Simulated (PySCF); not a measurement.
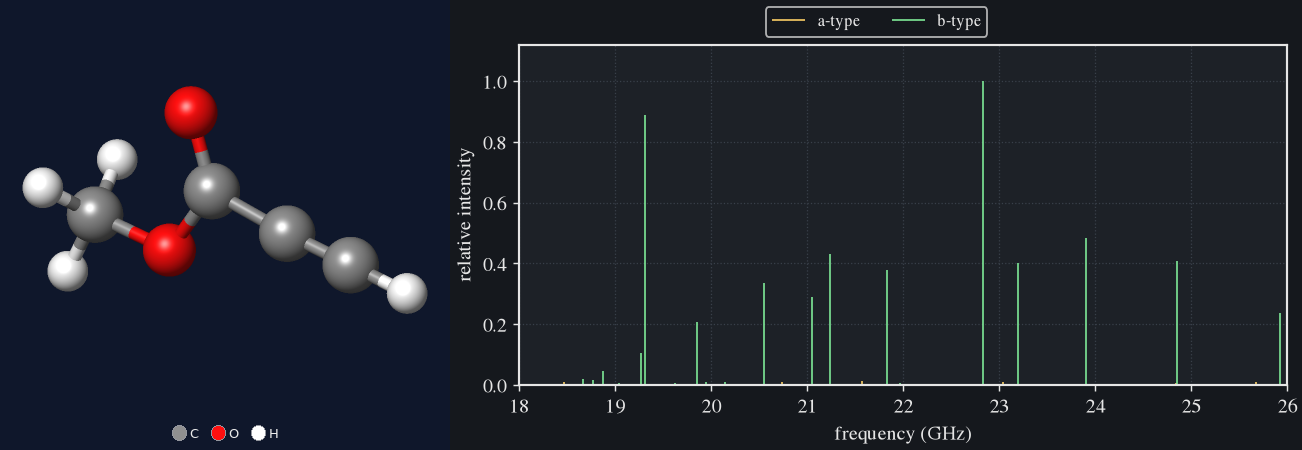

C₄H₄O₂ (methyl propiolate), SMILES C#CC(=O)OC. Simulated rotational absorption lines between 18 and 26 GHz at 1.5 K: rigid rotor with the equilibrium constants and dipole of one optimised conformer (PBE0-D3(BJ)/def2-SVP, PySCF), commonest isotopes; no centrifugal distortion, hyperfine structure, internal rotation or nuclear-spin weights; lines within 1 MHz of each other are summed. Lines of different type are drawn apart.

What are the rotational constants, and what kind of rotor is it?

Rotational constants A, B, C = 9.698, 2.429, 1.967 GHz; Ray's κ = −0.88, an asymmetric top on the prolate side.

Assign the strongest lines, as J(Ka,Kc).

```
  GHz   upper   lower  type  relative intensity
22.83  4(1,4)  3(0,3)     b                1.00
19.31  3(1,3)  2(0,2)     b                0.89
23.90  3(2,2)  3(1,3)     b                0.48
21.23  3(2,1)  3(1,2)     b                0.43
24.85  4(2,3)  4(1,4)     b                0.41
23.19  2(2,1)  2(1,2)     b                0.40
```

Known limits of this run: coarse grid, loose stop and no frequency check, small forces are noise and the end may be a saddle.

The PBE0-D3(BJ)/def2-SVP geometry optimisation behind this (10 atoms in its input) took 29 s (wall time) on one thread of Arm Neoverse V1, with a peak memory of 0.4 GiB. The host was shared with other jobs, which can slow a run.
